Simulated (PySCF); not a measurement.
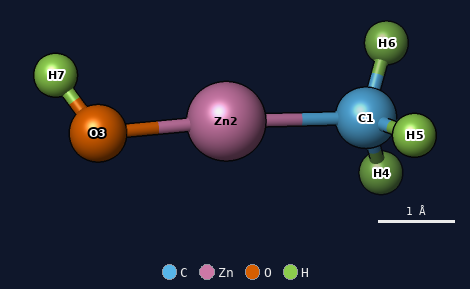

*The structure as given in the input (ball-and-stick view, seen at a tilt; atoms are numbered from 1 in the order of the input). Sticks mark near contacts.*

## Energy and gradient calculation, with input and output: CH$_{4}$OZn

System: CH$_{4}$OZn.
Method: TPSS/3-21G, RKS (PySCF 2.14.0).

The geometry comes from this level: PBE0-D4/def2-TZVP. Figures and captions count atoms from 1; the log counts them from 0 in places.

## Input (job.py)
```python
from pyscf import gto, dft

mol = gto.M(
    atom='''
C     -1.859491     1.240227    -0.623799
Zn     1.083758    -0.757402     0.089384
O      3.833687    -2.645239     0.522320
H     -3.317981     0.090140    -1.522552
H     -1.388571     2.800385    -1.889537
H     -2.639947     2.031456     1.114938
H      4.403818    -2.888446     2.222885
''',
    max_memory=1860,
    verbose=3,
    basis='3-21g',
    spin=0,
    unit='bohr',
)

mf = dft.RKS(mol, xc='tpss')
mf.conv_tol = 1e-10
mf.grids.level = 5
mf.kernel()
if not mf.converged:
    mf = mf.newton().run(mf.mo_coeff, mf.mo_occ)

e_final = mf.e_tot
print('E(%s) = %.9f' % ('TPSS', e_final))
grad = mf.nuc_grad_method().kernel()
mf.analyze()
```

Launch command:
```bash
OMP_NUM_THREADS=1 python job.py
```

## Log
```
converged SCF energy = -1885.66489076566
E(TPSS) = -1885.664890766
--------------- RKS gradients ---------------
         x                y                z
0 C    -0.0268419321     0.0184488075    -0.0044627274
1 Zn    -0.0037837816     0.0025777316    -0.0007928947
2 O     0.0353463964    -0.0213814585     0.0369041237
3 H     0.0049714748     0.0011406076     0.0021546978
4 H     0.0008972405    -0.0046416326     0.0029340584
5 H     0.0030215925    -0.0026032108    -0.0032388951
6 H    -0.0136127351     0.0064573345    -0.0335067887
----------------------------------------------
**** MO energy ****
MO #1   energy= -344.059654503374  occ= 2
MO #2   energy= -41.5750976551073  occ= 2
MO #3   energy= -36.490139523388   occ= 2
MO #4   energy= -36.4835098579856  occ= 2
MO #5   energy= -36.4830564441719  occ= 2
MO #6   energy= -18.7633678813016  occ= 2
MO #7   energy= -9.91460544645125  occ= 2
MO #8   energy= -4.60445453156019  occ= 2
MO #9   energy= -3.0010723649638   occ= 2
MO #10  energy= -2.99045901008548  occ= 2
MO #11  energy= -2.98908639034462  occ= 2
MO #12  energy= -0.880196295660091 occ= 2
MO #13  energy= -0.622679500851731 occ= 2
MO #14  energy= -0.422156618060473 occ= 2
MO #15  energy= -0.357395976724721 occ= 2
MO #16  energy= -0.357381122626051 occ= 2
MO #17  energy= -0.32360705461457  occ= 2
MO #18  energy= -0.294153320240402 occ= 2
MO #19  energy= -0.279425857127532 occ= 2
MO #20  energy= -0.27737797812575  occ= 2
MO #21  energy= -0.277199008288264 occ= 2
MO #22  energy= -0.251247259850132 occ= 2
MO #23  energy= -0.229413278788412 occ= 2
MO #24  energy= -0.207033244883557 occ= 2
MO #25  energy= -0.0242187703305303 occ= 0
MO #26  energy= -0.000582423365090544 occ= 0
MO #27  energy= 0.0026270896129039 occ= 0
MO #28  energy= 0.0439403211862044 occ= 0
MO #29  energy= 0.110924690671823  occ= 0
MO #30  energy= 0.120243124155165  occ= 0
MO #31  energy= 0.147497498150789  occ= 0
MO #32  energy= 0.183773422884697  occ= 0
MO #33  energy= 0.207855225602125  occ= 0
MO #34  energy= 0.21236141800268   occ= 0
MO #35  energy= 0.274032843531388  occ= 0
MO #36  energy= 0.374052335973321  occ= 0
MO #37  energy= 0.747006132273092  occ= 0
MO #38  energy= 0.750565560561402  occ= 0
MO #39  energy= 0.823512959737887  occ= 0
MO #40  energy= 1.01792582541216   occ= 0
MO #41  energy= 1.05988781785823   occ= 0
MO #42  energy= 1.06005629049114   occ= 0
MO #43  energy= 1.13916465071637   occ= 0
MO #44  energy= 1.44040366463241   occ= 0
MO #45  energy= 1.51583790774904   occ= 0
MO #46  energy= 1.66719552179017   occ= 0
MO #47  energy= 1.80875454630098   occ= 0
MO #48  energy= 2.78919162286147   occ= 0
MO #49  energy= 3.52621296626961   occ= 0
MO #50  energy= 3.52677755816173   occ= 0
MO #51  energy= 3.56893187835074   occ= 0
MO #52  energy= 3.57949106502577   occ= 0
MO #53  energy= 3.82358483581582   occ= 0
 ** Mulliken atomic charges  **
charge of    0C =     -0.80122
charge of    1Zn =      1.05968
charge of    2O =     -0.83522
charge of    3H =      0.09896
charge of    4H =      0.09894
charge of    5H =      0.09941
charge of    6H =      0.27945
Dipole moment(X, Y, Z, Debye): -0.38916,  0.39978,  1.37963
```

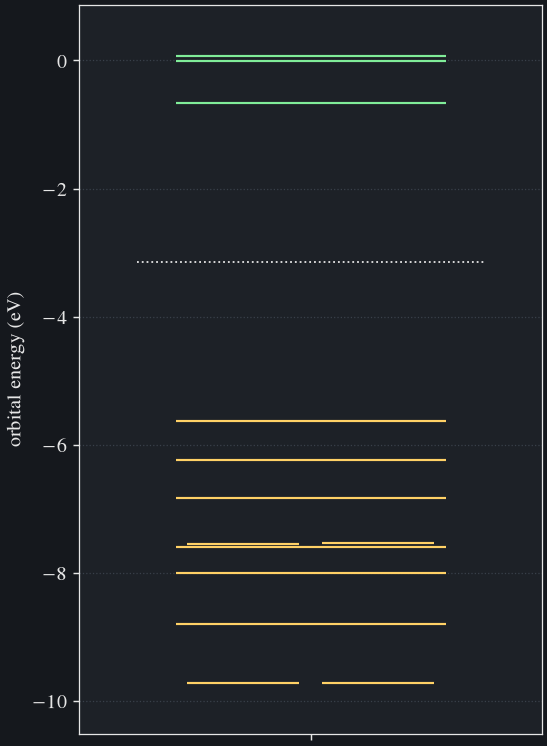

*Orbital energies near the frontier; the dotted line parts filled from empty levels, and levels within 0.02 eV of each other stand side by side.*

Highest filled −5.63 eV, lowest empty −0.66 eV, 4.97 eV apart.

## Summary

| quantity | value |
| --- | --- |
| outcome | converged |
| total energy | −1885.664891 hartree |
| basis functions | 53 |
| largest force | 2.848 eV/Å |
| HOMO | −5.63 eV |
| LUMO | −0.66 eV |
| dipole moment | 1.49 D |
| hardware | 1 thread of Intel Xeon @ 2.50GHz (Skylake/Cascade Lake), 189 GiB of memory available, shared host |
| wall time | 35 s |
| peak memory | 0.55 GiB |
